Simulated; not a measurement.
**LiAlF4 (built on the sites of a database entry of RbAlF4): a soft mode frozen in**

Which phase does LiAlF4 (built on the sites of a database entry of RbAlF4) fall into along its unstable mode, and how much energy does it gain?

Calculated with an electronic-structure code; DFT PBEsol, scalar-relativistic, plane waves, PAW.

The structure was built from a prototype and need not be the compound's stable phase.

### Step 1. The structure

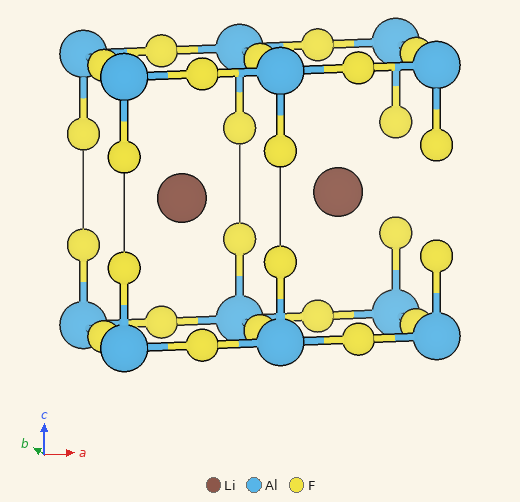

The cell as given, slightly off an axis (lithium brown, aluminium blue, fluorine yellow). 2×1×1 cells are drawn. Some periodic images of atoms are drawn too.

### Step 2. The dispersion

The cell comes from relaxations at this level that are not shown. The mesh has a single point along some directions, so zone-edge points there are not solved. Linear response on a 2×2×1 q mesh gives force constants as far as a supercell of that size would, and the tensors from the zone-centre run are typed in so that the long-range dipole term is interpolated apart.

input.yaml

```yaml
crystal:
  lattice:
    - [3.5663032145, 0.0, 0.0]
    - [0.0, 3.5663032145, 0.0]
    - [0.0, 0.0, 6.060049296]
  atoms:
    - { symbol: Li, position: [0.5, 0.5, 0.5] }
    - { symbol: Al, position: [0.0, 0.0, 0.0] }
    - { symbol: F, position: [0.5, 0.0, 0.0] }
    - { symbol: F, position: [0.0, 0.5, 0.0] }
    - { symbol: F, position: [0.0, 0.0, 0.2953455764] }
    - { symbol: F, position: [0.0, 0.0, 0.7046544236] }
kpoints:
  mp_grid: { grid: [6, 6, 4] }
hamiltonian:
  xc: pbesol
scf:
  occupations: { method: fixed }
output:
  eigenvalues: true
phonons:
  method: dfpt
  qmesh: [2, 2, 1]
  temperatures: { t_max: 1000, t_step: 50 }
  qpath:
    path:
      - [[0.0, 0.0, 0.0], [0.0, 0.5, 0.0], [0.5, 0.5, 0.0], [0.0, 0.0, 0.0], [0.0, 0.0, 0.5], [0.0, 0.5, 0.5], [0.5, 0.5, 0.5], [0.0, 0.0, 0.5]]
      - [[0.0, 0.5, 0.0], [0.0, 0.5, 0.5]]
      - [[0.5, 0.5, 0.0], [0.5, 0.5, 0.5]]
    npoints: 10
  non_analytic_term:
    high_frequency_dielectric_tensor: [[1.9023, 0.0, 0.0], [0.0, 1.9023, 0.0], [0.0, 0.0, 1.8479]]
    born_effective_charges:
      - { species: Li, tensor: [[1.1816, 0.0, 0.0], [0.0, 1.1816, 0.0], [0.0, 0.0, 1.2351]] }
      - { species: Al, tensor: [[2.9142, 0.0, 0.0], [0.0, 2.9142, 0.0], [0.0, 0.0, 2.5798]] }
      - { species: F, tensor: [[-1.6471, 0.0, 0.0], [0.0, -0.6832, 0.0], [0.0, 0.0, -0.683]] }
      - { species: F, tensor: [[-0.6832, 0.0, 0.0], [0.0, -1.6471, 0.0], [0.0, 0.0, -0.683]] }
      - { species: F, tensor: [[-0.8827, 0.0, 0.0], [0.0, -0.8827, 0.0], [0.0, 0.0, -1.2244]] }
      - { species: F, tensor: [[-0.8827, 0.0, 0.0], [0.0, -0.8827, 0.0], [0.0, 0.0, -1.2244]] }
    source: "zone-centre run at this cell"
```

Run with:

```bash
dft run input.yaml --threads 8 --pin off --max-ram 14336MiB --backend cpu --events-out ev --progress --plain --runs-dir out
```

Numbers of over 12 decimals in the logs are rounded to 6 here.

What it wrote:

```text
Warning: phonons: the dynamical matrix that this run interpolates holds no multipole term above the dipole-dipole one, and a site of this crystal is no centre of inversion, so its interpolated transverse optical and acoustic branches and sound speeds can stay off near Gamma, and the density of states and the thermodynamics with them. What a run solves at a wave vector of phonons.qpoints, Gamma apart, where the deck admits one, is free of this, and under fd what a larger phonons.supercell samples
Engine: dft, aarch64-unknown-linux-gnu
Pseudopotentials: kind: paw
Pseudopotential: Li, paw, valence charge 3, recommended cutoff 420 eV (normal), Li.paw
Pseudopotential: Al, paw, valence charge 3, recommended cutoff 420 eV (normal), Al.paw
Pseudopotential: F, paw, valence charge 7, recommended cutoff 420 eV (normal), F.paw
Functional definition: PBEsol
  exchange = pbesol_x
  correlation = pbesol_c
Crystal: 6 atoms, lattice volume = 77.075 Å³
Basis set: ecut = 420 eV, 1513 PW (Γ), exchange–correlation on 48×48×90 points (8 copies of the dense FFT grid, shifted against one another)
Bands: 23, of which v1, the nominal top of the filled ones, is band 17 counted from 1 (16 counted from 0)
Symmetry: 16 space group operations
k-points: 30 of 144
Non-local potential: Li, projectors of the file, l = 0: 3, l = 1: 2, l = 2: 1
Non-local potential: Al, projectors of the file, l = 0: 2, l = 1: 2, l = 2: 1
Non-local potential: F, projectors of the file, l = 0: 2, l = 1: 2, l = 2: 1
PAW form: soft (Blöchl's): semilocal exchange-correlation on the pseudo side does not see the compensation charge
PAW frozen core: Al, regenerated for the run's functional, and the local potential with it (the file was generated under x = pbe(κ = 0.804, μ = 0.219515), c = pbe(β = 0.066725))
PAW frozen core: F, regenerated for the run's functional, and the local potential with it (the file was generated under x = pbe(κ = 0.804, μ = 0.219515), c = pbe(β = 0.066725))
PAW one-centre angular grid: Li, 110 points (default); XC on 64 Gauss nodes
PAW one-centre angular grid: Al, 110 points (default); XC on 64 Gauss nodes
PAW one-centre angular grid: F, 110 points (default); XC on 64 Gauss nodes
Initial density: superposition of atomic densities (neutral atoms: chi_scale 0, normalization atom), corrected by the library's trained network
Initial wavefunctions: pseudopotential atomic-orbital guess
Functional: x = pbesol(κ = 0.804, μ = 0.123457), c = pbesol(β = 0.046)
SCF iter   1: F=—  HF=-3936.865293 eV  |F-HF|=—  |Δ(HF+E_count)|=         —  Δρ=1.16e-2  dr2=6.15e-2  ethr=1.77e-3  ⟨swp⟩=4.6  Hψ=2946  notcnv=0  defer=103
preconditioner: auto → none  [insulator: Δε(μ)=5.661 eV  Ē_g=17.695 eV  n_scr=16 (ndim 8)  ℏωp=23.9 eV  f_vac=0.238  ε∞_Penn≈2.8]
SCF iter   2: F=—  HF=-3936.848152 eV  |F-HF|=—  |Δ(HF+E_count)|=   1.71e-2  Δρ=4.19e-3  dr2=7.32e-3  ethr=1.81e-4  ⟨swp⟩=2.0  Hψ=1430  notcnv=0  defer=113
SCF iter   3: F=—  HF=-3936.845754 eV  |F-HF|=—  |Δ(HF+E_count)|=   2.40e-3  Δρ=5.25e-4  dr2=1.12e-4  ethr=2.15e-5  ⟨swp⟩=2.0  Hψ=1125  notcnv=0  defer=117
SCF iter   4: F=—  HF=-3936.845759 eV  |F-HF|=—  |Δ(HF+E_count)|=   4.94e-6  Δρ=2.75e-4  dr2=3.62e-5  ethr=3.29e-7  ⟨swp⟩=2.0  Hψ=1215  notcnv=0  defer=118
SCF iter   5: F=—  HF=-3936.845758 eV  |F-HF|=—  |Δ(HF+E_count)|=   6.84e-7  Δρ=5.84e-5  dr2=8.04e-7  ethr=1.06e-7  ⟨swp⟩=2.0  Hψ=1192  notcnv=0  defer=64
SCF iter   6: F=—  HF=-3936.845759 eV  |F-HF|=—  |Δ(HF+E_count)|=   8.56e-7  Δρ=1.04e-5  dr2=3.18e-8  ethr=2.36e-9  ⟨swp⟩=2.0  Hψ=996  notcnv=0  defer=48
SCF iter   7: F=—  HF=-3936.845759 eV  |F-HF|=—  |Δ(HF+E_count)|=   7.47e-8  Δρ=9.46e-7  dr2=3.50e-10  ethr=9.36e-11  ⟨swp⟩=2.0  Hψ=1150  notcnv=0  defer=48
SCF iter   8: F=-3936.845759 eV  HF=-3936.845759 eV  |F-HF|=2.82e-11  |Δ(HF+E_count)|=   1.60e-9  Δρ=1.25e-7  dr2=7.71e-12  ethr=1.00e-12  ⟨swp⟩=10.5  Hψ=4382  notcnv=0
SCF 1 converged in 8 iterations: F = -3936.845759 eV  dr2 = 7.71e-12
  greatest PAW one-centre occupation: 0.999 electrons in one spin orbital (limit 2), on the Li atom at site 0 (counted from 0), in its partial waves of l = 0
NSCF: frozen V_eff on 30 k-points
NSCF: frozen V_eff on 48 k-points
DFPT response loops at q = (0, 0, 0) (fractional): preconditioner auto → none (the input reference at scf.mixing.eps_inf says where Resta's filter doesn't serve); β = 0.50; Broyden in place of MSR1
NSCF: frozen V_eff on 96 k-points
DFPT response loops at q = (0, -0.5, 0) (fractional): mixed as the last ones told, above
NSCF: frozen V_eff on 96 k-points
DFPT response loops at q = (-0.5, -0.5, 0) (fractional): mixed as the last ones told, above
SCF converged after 8 iterations
Free energy (F): -3936.845759 eV
Harris-Foulkes:  -3936.845759 eV  (|F-HF|=2.82e-11)
Internal energy: -3936.845759 eV  (E = F + TS)
E sigma→0 (E₀):  -3936.845759 eV
Fermi energy:    -0.173979 eV
--- Per-component energies (eV) ---
  E_band       = -305.069385
  E_kinetic    = 876.743547
  E_local      = -3083.053845  (includes V_loc(G=0)·N_el)
  E_nonlocal   = 271.418533
  E_hartree    = 1180.201087
  E_xc         = -365.740176
  E_vxc        = -450.119174  (∫ρ·V_xc dr)
  E_paw        = -1250.481868  (= ΣΔE_a)
  E_vpaw       = -280.468931  (= ΣTr[D̂ρ^β])
  E_aug_tail   = 0.008308  (compensation charges beyond the density's cutoff)
  E_ewald      = -1566.130254
  E_core_change = 0.188910  (= ΣΔE_core)
  E_smearing   = -0.000000  (= −TS)
  E_closure    = -0.000000  (closes the sum)
  Σ components = -3936.845759   (vs F -3936.845759, Δ=0.00e0)
--- Band table (eV; the first three rows and the last of 30) ---
  k-point 0: bands = [... 13 lower, -0.7716, -0.7288, -0.7288, -0.5571, 5.6073, 8.8973, 10.6247, 13.3265, ... 2 higher]
  k-point 1: bands = [... 13 lower, -0.9628, -0.8806, -0.5351, -0.5351, 5.9392, 8.1440, 11.1628, 13.4689, ... 2 higher]
  k-point 2: bands = [... 13 lower, -1.0498, -1.0498, -0.4465, -0.4465, 6.5164, 7.3128, 11.5124, 13.4554, ... 2 higher]
  k-point 29: bands = [... 13 lower, -0.8823, -0.6321, -0.5027, -0.5027, 9.5210, 9.6805, 9.6805, 10.4026, ... 2 higher]
--- Phonons (Γ-DFPT): 9 representative perturbations + reference (Σ response iterations 32) ---
  ASR residual: 1.194e-2 → 0.000e0 eV/Å²; symmetrization residual: 2.149e-6 eV/Å²
  ASR residual per site (eV/Å²): 4.45e-5 1.19e-2 6.26e-3 6.26e-3 8.04e-4 8.04e-4
  Γ frequencies (cm⁻¹): -246.99 -246.99 -51.83 0.00 0.00 0.00 162.44 162.44 184.40 184.40 213.16 325.81 325.81 392.81 531.46 614.23 706.41 706.41
--- Phonons (arbitrary-q DFPT): 3 irreducible q on the 2×2×1 mesh ---
  q = [0.0000, 0.0000, 0.0000] (star 1, of the zone-centre solve; hermiticity 1.67e-7, symmetrization 7.42e-14): -246.99 -246.99 -51.83 -0.00 0.00 0.00 162.44 162.44 184.40 184.40 213.16 325.81 325.81 392.81 531.46 614.23 706.41 706.41
  q = [0.0000, -0.5000, 0.0000] (star 2, 15 solved perturbations on 48 of 144 k-point pairs; hermiticity 1.28e-7, symmetrization 2.92e-8): -237.55 -198.06 44.42 60.04 117.11 158.43 183.18 198.95 230.11 254.24 299.63 331.36 333.74 505.43 594.53 612.87 668.93 702.47
  q = [-0.5000, -0.5000, 0.0000] (star 1, 9 solved perturbations in 378 linear systems a pass and spin channel, the states on 48 of 144 k-point pairs; hermiticity 1.01e-7, symmetrization 5.03e-8): -198.34 -198.34 -134.94 -127.56 -127.56 -126.98 255.43 258.49 258.49 320.11 320.11 347.45 475.72 536.62 584.97 584.97 587.62 713.87
  sum rule: each row above includes the acoustic sum rule's correction from the zone centre's row sums; it moved no ω² by more than (10.97 cm⁻¹)²
  mesh force constants: q→R imaginary residual 3.58e-18; ASR residual 1.194e-2 → 0.000e0 eV/Å²; symmetrization residual 2.132e-14 eV/Å²
  interpolated dispersion: 94 rows × 18 modes
  density of states and harmonic sums: on the 18×18×10 q-mesh, interpolated from the force constants of a 2×2×1 supercell (with the dipole–dipole term of supplied tensors)
  largest difference from the sums on the solved wave vectors: F 8.98e-2 eV, S 1.22e-4 and C_V 3.07e-5 eV/K
  zero-point energy: 0.318216 eV/cell   skipped modes (ω ≤ 0): 1216, of them read as no rigid motion or as one in doubt: 1213 (3.637e0 modes/cell left out, lowest -246.99 cm⁻¹)   left out of the sums: 2.02e-1 of the cell's modes: C_V's classical limit lies that fraction below 3 k_B per atom; for a crystal, a wire or a layer, F and S can be off by more, and a phonons.interpolated_qmesh denser along its periods is the remedy for the sampling
```

Run time: 36 s. Hardware: 8 threads of Arm Neoverse V1, shared host; peak memory 0.61 GiB; 4.4 min of CPU time.

The column dr2 measures how far the density is from self-consistency, as an energy; F and HF (Harris–Foulkes) agree once it is small.

A gap read on the k-mesh alone can miss the band edges.

This step gave:

* gap on the k-mesh: 5.781 eV
* volume per atom: 12.85 Å³
* sum-rule residual before enforcement: 0.01194 eV/Å²
* point group: 4/mmm
* highest optical mode at the zone centre (no LO-TO term): 706.4 cm⁻¹
* lowest optical zone-centre mode: -247.0 cm⁻¹
* lowest mode on the q mesh (acoustic modes at Γ apart): -247.0 cm⁻¹
* highest frequency at a solved wavevector (no LO-TO term at Γ): 713.9 cm⁻¹

Frequencies (cm⁻¹) solved at each irreducible wavevector; negative means imaginary. Frequencies by wavevector, by row:

```tsv
q in reciprocal lattice units	star	mode 1	mode 2	mode 3	mode 4	mode 16	mode 17	mode 18
0 0 0	1	-247	-247	-51.8	0	614.2	706.4	706.4
0 -0.5 0	2	-237.6	-198.1	44.4	60	612.9	668.9	702.5
-0.5 -0.5 0	1	-198.3	-198.3	-134.9	-127.6	585	587.6	713.9
```

Symmetry leaves 3 wavevectors to solve. The lowest mode among them, the acoustic zeros apart, lies at Γ and is imaginary, 247.0i cm⁻¹, so the energy falls along it.

### Step 3. The mode frozen in, largest atomic shift 0 Å

The mode followed lies at Γ with frequency 247.0i cm⁻¹ and is 2-fold degenerate, the softest among the wavevectors solved. At small amplitude the distorted cell has space group no. 25 by a symmetry search on the positions. The undistorted cell that holds it gives the zero of energy on the same k mesh.

input.yaml, the sections that differ from step 2:

```yaml
scf:
  occupations: { method: gaussian, width: 0.02 }
output:
  forces: true
  stress: true
  eigenvalues: true
# crystal, kpoints, hamiltonian: as in step 2
# phonons: removed
```

What it wrote:

```text
[...]
Crystal: 6 atoms, lattice volume = 77.075 Å³
Basis set: ecut = 420 eV, 1513 PW (Γ), exchange–correlation on 48×48×90 points (8 copies of the dense FFT grid, shifted against one another)
Bands: 23, of which v1, the nominal top of the filled ones, is band 17 counted from 1 (16 counted from 0)
Symmetry: 16 space group operations
[...]
k-points: 30 of 144
[...]
k-point 0: bands = [... 13 lower, -0.7715, -0.7287, -0.7287, -0.5570, 5.6075, 8.8977, 10.6248, 13.3266, ... 1 higher]
  k-point 1: bands = [... 13 lower, -0.9627, -0.8806, -0.5350, -0.5350, 5.9394, 8.1443, 11.1629, 13.4691, ... 1 higher]
  k-point 2: bands = [... 13 lower, -1.0497, -1.0497, -0.4464, -0.4464, 6.5167, 7.3130, 11.5126, 13.4556, ... 1 higher]
  k-point 29: bands = [... 13 lower, -0.8822, -0.6321, -0.5027, -0.5027, 9.5215, 9.6806, 9.6806, 10.4031, ... 1 higher]
[key lines of the parts left out:]
SCF converged after 6 iterations
Free energy (F): -3936.845759 eV
Fermi energy:    2.716802 eV
P = ⅓ Tr σ = 0.0054 GPa (0.054 kbar)
```

Wall time 0.57 s (8 threads); peak memory 0.4 GiB; 3.2 s of CPU time.

Numbers from this step:

```yaml
pressure: 0.005404 GPa
energy_from_the_undistorted_cell: 0 meV/atom
```

At this level the gap is 5.78 eV on the k-mesh of the self-consistent run, which can miss the band edges.

### Step 4. The mode frozen in, largest atomic shift 0.6 Å

The atoms are moved along the unstable eigenvector, the largest shift by 0.6 Å, with the cell fixed.

input.yaml, the sections that differ from step 3:

```yaml
crystal:
  lattice:
    - [3.5663032145, 0.0, 0.0]
    - [0.0, 3.5663032145, 0.0]
    - [0.0, 0.0, 6.060049296]
  atoms:
    - { symbol: Li, position: [0.6682414433, 0.5, 0.5] }
    - { symbol: Al, position: [-0.0055560485, 0.0, 0.0] }
    - { symbol: F, position: [0.4925743321, 0.0, 0.0] }
    - { symbol: F, position: [-0.0028729253, 0.5, 0.0] }
    - { symbol: F, position: [-0.0216341354, 0.0, 0.2953455764] }
    - { symbol: F, position: [-0.0216341354, 0.0, 0.7046544236] }
# kpoints, hamiltonian, scf, output: as in step 3
```

What it wrote:

```text
[...]
Crystal: 6 atoms, lattice volume = 77.075 Å³
Basis set: ecut = 420 eV, 1513 PW (Γ), exchange–correlation on 48×48×90 points (8 copies of the dense FFT grid, shifted against one another)
Bands: 23, of which v1, the nominal top of the filled ones, is band 17 counted from 1 (16 counted from 0)
Symmetry: 4 space group operations
[...]
k-points: 48 of 144 (time reversal used)
[...]
k-point 0: bands = [... 13 lower, -0.9628, -0.9376, -0.8105, -0.6497, 5.7277, 9.1546, 10.5175, 12.9361, ... 1 higher]
  k-point 1: bands = [... 13 lower, -1.1208, -0.9666, -0.7484, -0.6241, 6.0578, 8.3157, 11.1457, 13.0453, ... 1 higher]
  k-point 2: bands = [... 13 lower, -1.2846, -1.1118, -0.6556, -0.5507, 6.6361, 7.4537, 11.5539, 13.1140, ... 1 higher]
  k-point 47: bands = [... 13 lower, -0.9744, -0.6778, -0.6673, -0.5525, 8.6632, 10.3369, 10.8410, 11.2453, ... 1 higher]
[key lines of the parts left out:]
SCF converged after 6 iterations
Free energy (F): -3937.111489 eV
Fermi energy:    2.742366 eV
P = ⅓ Tr σ = 0.1654 GPa (1.654 kbar)
```

Run time: 1.2 s. Hardware: 8 threads; peak memory 0.48 GiB.

This step gave:

```yaml
pressure: 0.1654 GPa
gap_on_the_k_mesh: 5.971 eV
energy_from_the_undistorted_cell: -44.29 meV/atom
```

The energy, extrapolated to zero smearing, is -44.29 meV/atom against the undistorted cell.

The run ends at a pressure of 0.17 GPa, with forces up to 0.69 eV/Å.

### Step 5. Energy along the mode, all amplitudes (two of the runs are shown above)

An imaginary frequency means negative curvature, so the energy should fall and then rise again as anharmonic terms take over.

Numbers from this step:

```yaml
depth_at_the_lowest_point_sampled: 44.29 meV/atom
largest_atomic_shift_at_that_point: 0.6 Å
```

The energy from the parent by largest atomic shift:

```tsv
largest atomic shift (Å)	energy from the parent (meV/atom)
0.000	0
0.040	-0.228
0.080	-0.912
0.140	-2.78
0.220	-6.78
0.320	-14.0
0.450	-26.6
0.600	-44.3
```

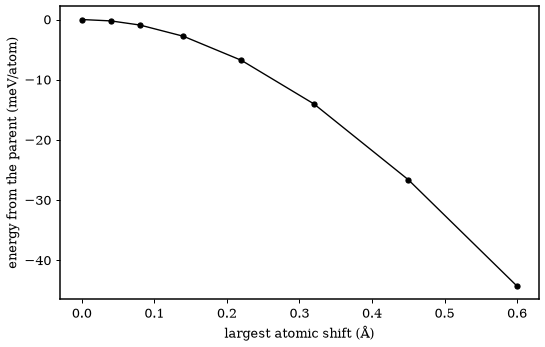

Energy from the parent against largest atomic shift.

Displacement at unit largest shift by atom:

```tsv
atom	x (Å)	y (Å)	z (Å)	size
Li1	1.00	0.00	0.00	1.00
Al2	-0.03	0.00	0.00	0.03
F3	-0.04	0.00	0.00	0.04
F4	-0.02	0.00	0.00	0.02
F5	-0.13	0.00	0.00	0.13
F6	-0.13	0.00	0.00	0.13
```

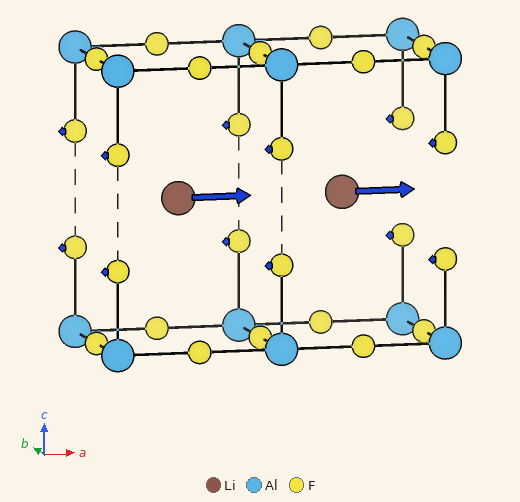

Displacement at unit largest shift as arrows, the longest 1 Å. 2×1×1 cells are drawn. Some periodic images of atoms are drawn too.

The lowest of the steps tried is the last one, at 0.6 Å, 44.3 meV/atom below the parent; the bottom of the well need not coincide with a step.

[end of part 1 of 3]

[Logs are printed without paths, hosts, clocks, repeated set-up lines and the standing remarks that a program may print on its own settings, such as how far it seeks lower states.]

[Hosts, paths, dates, database ids (printed as entryN), source tags and the programs' standing remarks are cut or masked in the printed files.]
